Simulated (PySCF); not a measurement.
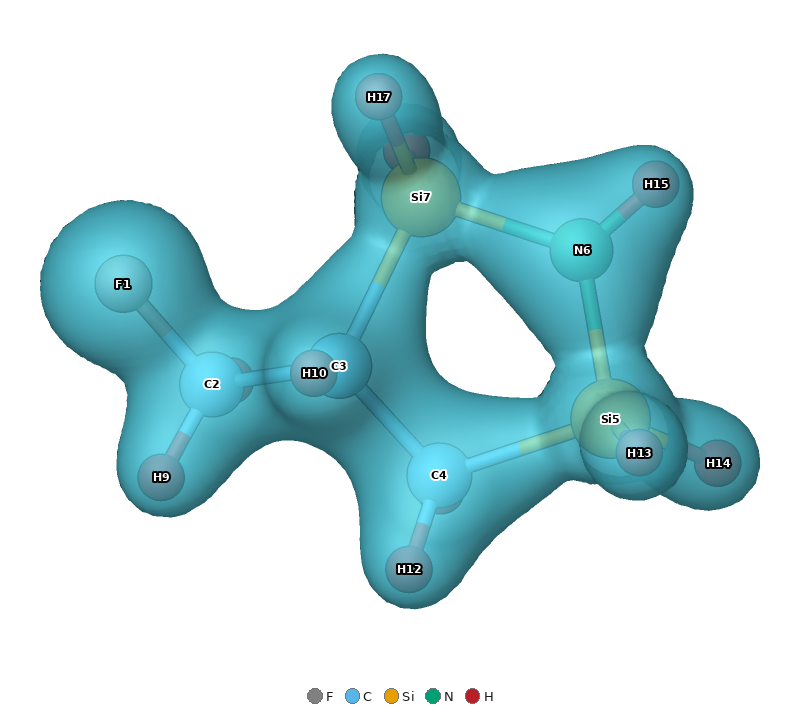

C₃H₁₀FNSi₂ (SMILES FC[C@H]1C[SiH2]N[SiH2]1). Isosurface of the total electron density at 0.5 e/Å³ (cyan), seen at a tilt.

Geometry: GFN2-xTB.

These are results of PBE0/pcSseg-1, SCF density, gas phase, non-relativistic in PySCF, not measurements.

```xyz
17

F     2.7245    1.2424   -0.5672
C     2.1250    0.0205   -0.3461
C     0.6225    0.1219   -0.5279
C    -0.0535   -1.2234   -0.2480
Si   -1.9075   -0.9175    0.0495
N    -1.7336    0.6899    0.6751
Si   -0.1852    1.4635    0.5670
H     2.3850   -0.2686    0.6779
H     2.5866   -0.6809   -1.0520
H     0.4378    0.3870   -1.5738
H     0.3838   -1.6565    0.6541
H     0.1427   -1.9296   -1.0559
H    -2.6975   -0.9351   -1.1879
H    -2.4911   -1.8090    1.0554
H    -2.5139    1.1721    1.0839
H     0.4527    1.5734    1.8833
H    -0.2855    2.7620   -0.0970
```

Which contacts does the surface bridge?

At this value the surface is in one piece. It bridges the sampled C–F (1.38 Å), C–C (1.52 Å), Si–N (1.73 Å) and C–Si (1.90 Å) contacts, where the density stays above the isovalue. On the grid the lowest density along these lines, outside the cores, is 1.6 e/Å³ (C–F, 1.38 Å), 1.7 e/Å³ (C–C, 1.52 Å), 0.88 e/Å³ (Si–N, 1.73 Å) and 0.77 e/Å³ (C–Si, 1.90 Å).

Cost: the PBE0/pcSseg-1 NMR shielding run behind this (17 atoms in its input) took 27 s (wall time) on one thread of Arm Neoverse V2, with a peak memory of 0.99 GiB. The host was shared, so the time is rough.
